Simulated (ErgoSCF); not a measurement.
**LiO (lithium oxide) at 6 levels**

Wanted: a comparison of 6 runs (UHF/3-21G, UHF/def2-SVP, UPBE0/def2-SVP, UPBE0/6-31+G, UB3LYP/6-31G*, UB3LYP/6-311G**) of LiO (lithium oxide). 

The results are computed with ErgoSCF 3.8.

12 further runs of the same task are left out: 9 that didn't finish, 3 set aside as unsound or not needed.

## 1. The molecule

LiO: 2 atoms, total charge 0, spin state doublet. As SMILES, `[Li][O]`. Geometry: a GFN2-xTB relaxation, a rough one for these elements and not checked as a minimum.

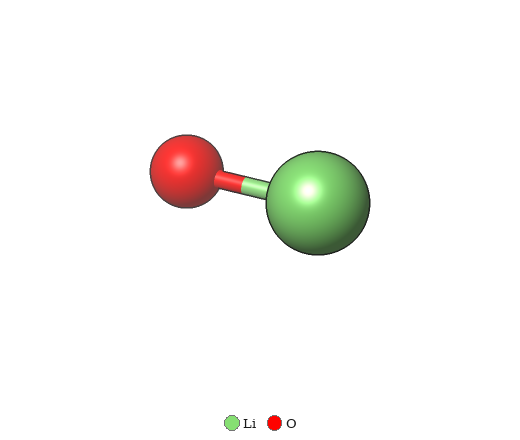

The structure, seen from a chosen angle (lithium green, oxygen red).

## 2. A single-point energy at UHF/3-21G (run 1)

molecule.xyz reads:

```xyz
2
LiO
Li     0.000000     0.000000     0.000000
O      0.000000     0.000000     1.565800
```

job.ego reads:

```
set_nthreads("env")
molecule "molecule.xyz"
scf.max_number_of_iterations = 120
tmpdir = "."
spin_polarization = 1
basis = "3-21G"
scf.use_diagonalization = 1
scf.output_mulliken_pop = 1
run "HF"
```

The basis set 3-21G is read from a file made from the Basis Set Exchange's data (not shown).

On the command line:

```
$ ergo job.ego
```

Log:

```text
[...]
INSC SCF_general constructor, number of basis functions: 18
[...]
INSC Energy   1 =        -43.84767648452
[...]
INDE E_LUMO =          0.00237394904
[...]
INSC Energy  17 =        -81.82467937253  ( diff     -0.000000000010857 )
[...]
RESC CONVERGED after  17 iterations.
RESC FINAL ENERGY:        -81.82467937253
RESC FINAL <S2> =          0.75780328251
[...]
INSC SCF: dipole_moment_x [atomic units] =      -0.00000000
INSC SCF: dipole_moment_y [atomic units] =      -0.00000000
INSC SCF: dipole_moment_z [atomic units] =      -2.31307346
[...]
```

Wall time 0.58 s (1 thread of Arm Neoverse V2, shared host); peak memory 0.26 GiB.

## 3. The energy at UHF/def2-SVP (run 2)

mol.xyz reads:

```xyz
2

Li     0.000000     0.000000     0.000000
O      0.000000     0.000000     1.565800
```

ergo.in reads:

```
# LiO, HF
set_nthreads(1)
molecule "mol.xyz"
scf.output_mulliken_pop = 1
basis = "def2-SVP"
scf.max_number_of_iterations = 120
scf.use_diagonalization = 1
spin_polarization = 1
tmpdir = "."
run "HF"
```

The basis set def2-SVP is read from a file made from the Basis Set Exchange's data (not shown).

On the command line:

```
$ ergo ergo.in
```

Log:

```text
[...]
INSC SCF_general constructor, number of basis functions: 23
[...]
INSC Energy   1 =        -34.98097844784
[...]
INDE E_LUMO =          0.00802671307
[...]
INSC Energy  17 =        -82.20376292208  ( diff     -0.000000000004704 )
[...]
RESC CONVERGED after  17 iterations.
RESC FINAL ENERGY:        -82.20376292208
RESC FINAL <S2> =          0.75572602754
[...]
INSC SCF: dipole_moment_x [atomic units] =       0.00000000
INSC SCF: dipole_moment_y [atomic units] =      -0.00000000
INSC SCF: dipole_moment_z [atomic units] =      -2.40719446
[...]
```

It took 1.1 s on 1 thread of Arm Neoverse V2, shared host; peak memory 0.26 GiB.

## 4. A single-point energy at UPBE0/def2-SVP (run 3)

run.inp reads:

```
set_nthreads(1)
molecule_inline
Li 0.00000000 0.00000000 0.00000000
O  0.00000000 0.00000000 2.95893317
EOF
spin_polarization = 1
XC.radint = 1e-11
scf.use_diagonalization = 1
basis = "def2-SVP"
charge = 0
XC.angint = 41
tmpdir = "."
scf.max_number_of_iterations = 120
scf.output_mulliken_pop = 1
XC.sparse_mode = 0
run "PBE0"
```

The basis set def2-SVP is read from a file made from the Basis Set Exchange's data (not shown).

On the command line:

```
$ ergo run.inp
```

Log:

```text
[...]
INDF Weighted mixed functional:
[...]
INSC Energy   1 =        -37.28820614210
[...]
INDE E_LUMO =         -0.04947168069
[...]
INSC Energy  25 =        -82.50450141536  ( diff     -0.000000000004675 )
[...]
RESC CONVERGED after  25 iterations.
RESC FINAL ENERGY:        -82.50450141536
RESC FINAL <S2> =          0.75303421507
[...]
INSC SCF: dipole_moment_x [atomic units] =      -0.00000000
INSC SCF: dipole_moment_y [atomic units] =      -0.00000000
INSC SCF: dipole_moment_z [atomic units] =      -2.19375548
[...]
```

It took 2.7 s on 1 thread of Arm Neoverse V2, shared host; peak memory 0.26 GiB.

Runs 4 to 5 aren't shown in full; the table further down has their settings and results.

## 5. A single-point energy at UB3LYP/6-311G(d,p) (run 6)

input.ego reads:

```
set_nthreads(1)
molecule_inline Angstrom
Li 0.000000 0.000000 0.000000
O  0.000000 0.000000 1.565800
EOF
XC.radint = 1e-11
tmpdir = "."
XC.sparse_mode = 0
charge = 0
spin_polarization = 1
XC.angint = 41
scf.output_mulliken_pop = 1
scf.use_diagonalization = 1
basis = "6-311G**"
scf.max_number_of_iterations = 120
run "B3LYP-G"
```

The basis set 6-311G** is read from a file made from the Basis Set Exchange's data (not shown).

On the command line:

```
$ ergo input.ego
```

Log:

```text
[...]
INDF Weighted mixed functional:
[...]
INSC Energy   1 =        -37.35533308126
[...]
INDE E_LUMO =         -0.08483597136
[...]
INSC Energy  12 =        -82.70523403088  ( diff     -0.000000000000369 )
[...]
RESC CONVERGED after  12 iterations.
RESC FINAL ENERGY:        -82.70523403088
RESC FINAL <S2> =          0.75327270083
[...]
INSC SCF: dipole_moment_x [atomic units] =      -0.00000000
INSC SCF: dipole_moment_y [atomic units] =       0.00000000
INSC SCF: dipole_moment_z [atomic units] =      -2.22137385
[...]
```

Run time: 2.6 s. Hardware: 1 thread of Arm Neoverse V2, shared host; peak memory 0.26 GiB.

## 6. Overview of the runs

```csv
run,level,integration grid,radint,energy (Eh),dipole moment (D),⟨S²⟩,wall time
1,UHF/3-21G,–,–,-81.824679,5.88,0.758,0.58 s
2,UHF/def2-SVP,–,–,-82.203763,6.12,0.756,1.1 s
3,UPBE0/def2-SVP,Turbo,1e-11,-82.504501,5.58,0.753,2.7 s
4,UPBE0/6-31+G,GC2,–,-82.566789,6.48,0.753,6 s
5,UB3LYP/6-31G* (spherical functions),Turbo,1e-11,-82.674579,5.65,0.754,3.6 s
6,UB3LYP/6-311G**,Turbo,1e-11,-82.705234,5.65,0.753,2.6 s
```

## 7. Results

```
            quantity         value
 run 6: total energy  -82.70523 Eh
run 6: dipole moment        5.65 D
         run 6: ⟨S²⟩         0.753
```

**Reading.** The dipole moment (its size) runs from 5.58 D (UPBE0/def2-SVP) to 6.48 D (UPBE0/6-31+G). Totals of different functionals can't be ranked against each other. All runs together took 17 s, the longest 6 s.
